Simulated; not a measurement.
## Band-structure calculation of NaF

- system: NaF (Pm-3m, 2 atoms in the cell)
- method: DFT PBEsol, scalar-relativistic, plane waves, PAW, no spin polarisation

The structure was built on a prototype by a generator; it need not be a known phase.

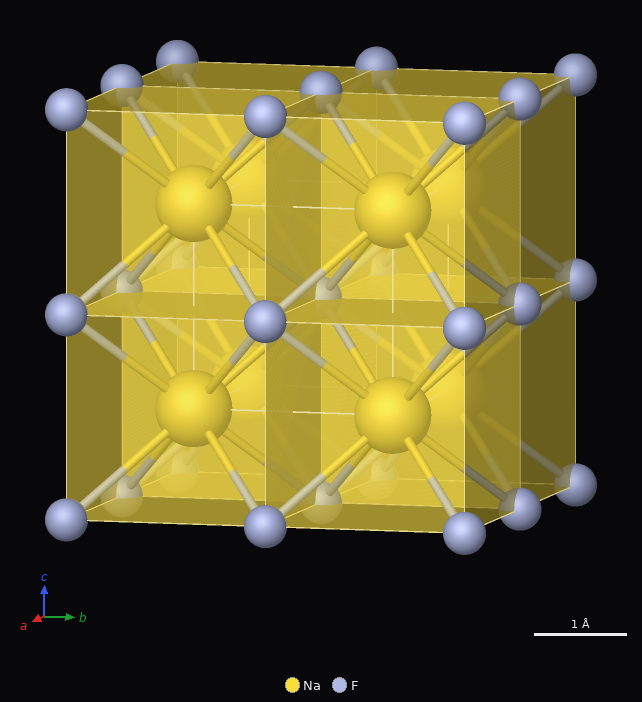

The structure as given in the input (polyhedral view of the cell of the calculation, seen slightly off an axis; polyhedra are completed across the faces of the cell).

**Results in brief**

| quantity | value |
| --- | --- |
| outcome | converged |
| space group (tolerance 0.01 Å) | Pm-3m (221) |
| electrons treated | 16 |
| free energy | −2275.7440 eV |
| Fermi energy | 17.941 eV |
| gap on the k-point mesh | 12.74 eV |
| gap on the band path | 12.74 eV |
| pressure | 159.93 GPa |
| largest force (length of the vector) | under 0.001 eV/Å |
| hardware | 1 thread of Arm Neoverse V1, 24 GiB of memory available, shared host |
| wall time | 1.4 s |
| peak memory | 0.24 GiB |

**Notes**

The cell is under a pressure of 160 GPa at this level, so it is not at its equilibrium volume.

**Input file**
```yaml
crystal:
  lattice:
    - [2.2650413213, 0.0, 0.0]
    - [0.0, 2.2650413213, 0.0]
    - [0.0, 0.0, 2.2650413213]
  atoms:
    - { symbol: Na, position: [0.0, 0.0, 0.0] }
    - { symbol: F, position: [0.5, 0.5, 0.5] }
basis:
  ecutwfc: 420
kpoints:
  mp_grid: { grid: [10, 10, 10] }
  band_path:
    path:
      - [[0.0, 0.0, 0.0], [0.0, 0.5, 0.0], [0.5, 0.5, 0.0], [0.0, 0.0, 0.0], [0.5, 0.5, 0.5], [0.0, 0.5, 0.0]]
      - [[0.5, 0.5, 0.5], [0.5, 0.5, 0.0]]
    npoints: 12
hamiltonian:
  xc: pbesol
scf:
  occupations: { method: gaussian, width: 0.02 }
  n_extra_bands: 6
output:
  forces: true
  stress: true
  eigenvalues: true
```

Command:
```bash
dft run input.yaml --threads 1 --pin off --max-ram 2560MiB --backend cpu --events-out ev --progress --plain --runs-dir out
```

**Output**
```
scf.n_extra_bands = 6 over 8 filled bands (N_el = 16.0): the run solves 14 bands
Engine: dft, aarch64-unknown-linux-gnu
Pseudopotentials: kind: paw
Pseudopotential: Na, paw, valence charge 9, recommended cutoff 420 eV (normal), Na.paw
Pseudopotential: F, paw, valence charge 7, recommended cutoff 420 eV (normal), F.paw
Functional definition: PBEsol
  exchange = pbesol_x
  correlation = pbesol_c
Crystal: 2 atoms, lattice volume = 11.621 Å³
Basis set: ecut = 420 eV, 251 PW (Γ), exchange–correlation on 32×32×32 points (8 copies of the dense FFT grid, shifted against one another)
Bands: 14, of which v1, the nominal top of the filled ones, is band 8 counted from 1 (7 counted from 0)
Symmetry: 48 space group operations
Space group: Pm-3m (ITA 221), of the structure as read, at distance tolerance 2.3e-5 Å
k-points: 56 of 1000
Non-local potential: Na, projectors of the file, l = 0: 3, l = 1: 2, l = 2: 1
Non-local potential: F, projectors of the file, l = 0: 2, l = 1: 2, l = 2: 1
PAW form: soft (Blöchl's): semilocal exchange-correlation on the pseudo side does not see the compensation charge
PAW frozen core: Na, regenerated for the run's functional, and the local potential with it (the file was generated under x = pbe(κ = 0.804, μ = 0.2195149727645171), c = pbe(β = 0.06672455060314922))
PAW frozen core: F, regenerated for the run's functional, and the local potential with it (the file was generated under x = pbe(κ = 0.804, μ = 0.2195149727645171), c = pbe(β = 0.06672455060314922))
PAW one-centre angular grid: Na, 110 points (default); XC on 64 Gauss nodes
PAW one-centre angular grid: F, 110 points (default); XC on 64 Gauss nodes
Initial density: superposition of atomic densities (neutral atoms: chi_scale 0, normalization atom), corrected by the library's trained network
Initial wavefunctions: pseudopotential atomic-orbital guess
Functional: x = pbesol(κ = 0.804, μ = 0.12345679012345678), c = pbesol(β = 0.046)
SCF iter   1: F=—  HF=-2275.783599 eV  |F-HF|=—  |Δ(HF+E_count)|=         —  Δρ=4.00e-2  dr2=1.15e-1  ethr=1.77e-3  ⟨swp⟩=6.0  Hψ=4148  notcnv=0
preconditioner: auto → none  [insulator: Δε(μ)=12.409 eV  Ē_g=37.185 eV  σ=0.020 eV  W_gap=1.00  n_scr=6 (ndim 8)  ℏωp=40.8 eV  f_vac=0.000  D(μ)=0.00/eV (n_scr^D=0)  ε∞_Penn≈2.2]
SCF iter   2: F=—  HF=-2275.744548 eV  |F-HF|=—  |Δ(HF+E_count)|=   3.91e-2  Δρ=1.15e-2  dr2=4.65e-3  ethr=7.20e-4  ⟨swp⟩=2.4  Hψ=1688  notcnv=0  defer=103
SCF iter   3: F=—  HF=-2275.743843 eV  |F-HF|=—  |Δ(HF+E_count)|=   7.05e-4  Δρ=3.42e-3  dr2=6.31e-4  ethr=2.90e-5  ⟨swp⟩=2.9  Hψ=1348  notcnv=0  defer=103
SCF iter   4: F=—  HF=-2275.744220 eV  |F-HF|=—  |Δ(HF+E_count)|=   3.77e-4  Δρ=1.07e-3  dr2=4.44e-5  ethr=3.95e-6  ⟨swp⟩=3.0  Hψ=1362  notcnv=0  defer=103
SCF iter   5: F=—  HF=-2275.744008 eV  |F-HF|=—  |Δ(HF+E_count)|=   2.12e-4  Δρ=9.83e-5  dr2=3.82e-7  ethr=2.78e-7  ⟨swp⟩=2.0  Hψ=1104  notcnv=0  defer=103
SCF iter   6: F=-2275.744009 eV  HF=-2275.744009 eV  |F-HF|=5.70e-10  |Δ(HF+E_count)|=   8.63e-7  Δρ=4.66e-6  dr2=1.19e-9  ethr=6.25e-10  ⟨swp⟩=7.6  Hψ=3682  notcnv=0
SCF 1 converged in 6 iterations: F = -2275.744009 eV  dr2 = 1.19e-9
  greatest PAW one-centre occupation: 1.004 electrons in one spin orbital (limit 2), on the Na atom at site 0 (counted from 0), in its partial waves of l = 1
NSCF: frozen V_eff on 74 k-points
SCF converged after 6 iterations
Free energy (F): -2275.744009 eV
Harris-Foulkes:  -2275.744009 eV  (|F-HF|=5.70e-10)
Internal energy: -2275.744009 eV  (E = F + TS)
E sigma→0 (E₀):  -2275.744009 eV
Fermi energy:    17.940845 eV
--- Per-component energies (eV) ---
  E_band       = -87.767353
  E_kinetic    = 343.121544
  E_local      = -1135.450004  (includes V_loc(G=0)·N_el)
  E_nonlocal   = 193.786235
  E_hartree    = 387.018870
  E_xc         = -122.074441
  E_vxc        = -158.008634  (∫ρ·V_xc dr)
  E_paw        = -448.610848  (= ΣΔE_a)
  E_vpaw       = -105.255892  (= ΣTr[D̂ρ^β])
  E_aug_tail   = 0.001822  (compensation charges beyond the density's cutoff)
  E_ewald      = -1493.634322
  E_core_change = 0.097136  (= ΣΔE_core)
  E_smearing   = -0.000000  (= −TS)
  E_closure    = 0.000000  (closes the sum)
  Σ components = -2275.744009   (vs F -2275.744009, Δ=0.00e0)
--- Forces (eV/Å), atoms counted from 1 ---
  atom   1  Na    -0.00000000     0.00000000     0.00000000
  atom   2  F      0.00000000    -0.00000000     0.00000000
  max |Σ_I F_I| component: 3.02e-29 eV/Å
--- Stress (GPa, compression-positive) ---
      159.929908       0.000000       0.000000
        0.000000     159.929908       0.000000
        0.000000       0.000000     159.929908
  P = ⅓ Tr σ = 159.9299 GPa (1599.299 kbar)
--- Band table (eV; the first three rows and the last of 56) ---
  k-point 0: bands = ["-36.6744", "-10.9749", "-7.9784", "-7.9784", "-7.9784", "10.9630", "10.9630", "10.9630", "24.3101", "29.2581", "29.2581", "47.8704", "47.8704", "47.8704"]
  k-point 1: bands = ["-36.6461", "-11.1417", "-7.9578", "-7.9578", "-7.8208", "10.3822", "10.9659", "10.9659", "24.7522", "29.5470", "29.7294", "47.5639", "47.5639", "47.9402"]
  k-point 2: bands = ["-36.5714", "-11.5470", "-7.9035", "-7.9035", "-7.4198", "9.0044", "10.9723", "10.9723", "25.8360", "30.4125", "30.7831", "46.6471", "46.6471", "47.8197"]
  k-point 55: bands = ["-35.9159", "-8.8262", "-8.8262", "-8.8262", "-8.0889", "7.3407", "7.3407", "7.3407", "31.3609", "31.3609", "31.3609", "39.3381", "39.3381", "39.3381"]
```

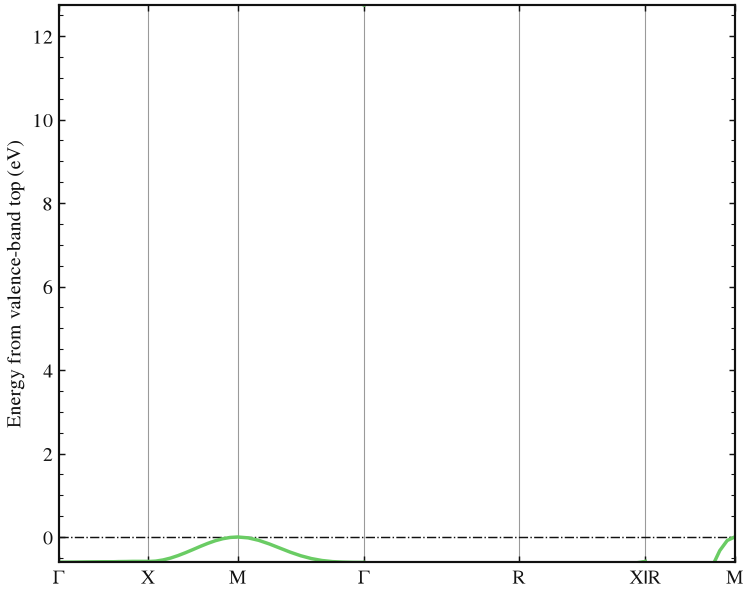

Band structure along Γ–X–M–Γ–R–X|R–M, with energies from the valence-band top. There is a gap of 12.74 eV on this path, indirect, from M to Γ.
